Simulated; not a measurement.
# SiH2: single-point calculation

The run: single-point calculation of SiH2. Method and program: revPBE0/aug-cc-pVDZ, RKS, dispersion D3(BJ)-ATM.

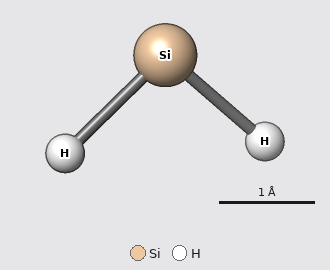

*The structure as given in the input (ball-and-stick view, seen at a tilt).*

## Input
```yaml
crystal:
  periodic: [false, false, false]
  atoms:
    - {symbol: Si, position_ang: [0.990940, 1.376500, 1.819830]}
    - {symbol: H, position_ang: [0.517020, 0.069220, 2.349920]}
    - {symbol: H, position_ang: [0.792940, 1.066670, 0.381610]}
basis:
  gaussian:
    orbitals: aug-cc-pVDZ
hamiltonian:
  xc: {name: revPBE0}
  dispersion: d3bjatm
```

Machine: 1 thread of Intel Xeon @ 2.50GHz (Skylake/Cascade Lake), 189 GiB of memory available, shared host.

Command:
```bash
dft run job.yaml --threads 1 --pin off --max-ram 2610MiB --events-out events.jsonl --progress --plain --runs-dir runs
```

## Log
```
Functional definition: revPBE0
  name "revPBE0"
  parameter a = 0.25
  parameter kappa = 1.245
  parameter beta = 0.06672455060314922
  exchange = (1 - a)*pbe_x(kappa = kappa, mu = beta*pi^2/3) + a*exact_x
  correlation = pbe_c(beta = beta)
474 factors; their error is unknown
mean field evaluation 1: about -7905.9071 eV, gradient 8.6e0 eV
mean field evaluation 2: about -7906.1998 eV, gradient 2.9e0 eV
mean field evaluation 4: about -7906.2433 eV, gradient 8.4e-2 eV
mean field evaluation 8: about -7906.2895 eV, gradient 1.0e-4 eV
mean field -7906.28953166 eV, -290.5507812130 hartree, gradient 4.6e-5 eV, S^2 0.000000; 0 other end points of the search recorded, 0 dependent functions left out
reference -7906.28957959 eV, -290.5507829743 hartree; 8, 8 occupied and 37, 37 virtual orbitals, 474 factors
Total energy: -7906.34674861 eV, -290.5528838969 hartree
```

## Results in brief

| quantity | value |
| --- | --- |
| outcome | converged |
| total energy | −290.552884 hartree |
| SCF energy | −290.550783 hartree |
| dispersion energy | −0.002101 hartree |
| basis functions | 45 |
| SCF solution under orbital rotations | stable |
| wall time | 0.88 s |
| peak memory | 0.092 GiB |
